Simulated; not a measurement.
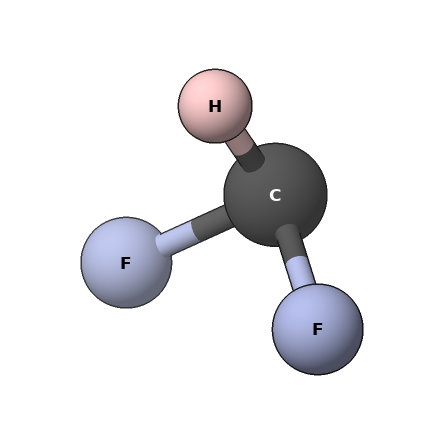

Rendered structure (ball-and-stick style).

State: charge −1, singlet. Computed geometry: PBE0-D4/def2-TZVPD optimisation. No frequency run is at hand to confirm it as a minimum.

**What is the molecular formula?**

CHF₂⁻, 4 atoms: 1 carbon, 1 hydrogen and 2 fluorine.

**Count the bonded pairs by element.**

2 C–F, 1 C–H. Sticks follow a distance rule.

**How many sets of symmetry-equivalent atoms are there?**

3: 2 F, 1 C, 1 H.

**Which point group does it belong to?**

Cs.

Cost: the PBE0-D4/def2-TZVPD run behind this (4 atoms in its input) took 6 s (wall time) on 2 threads of AMD EPYC 7B13. The host was shared, so the time is rough. The program was a development build.
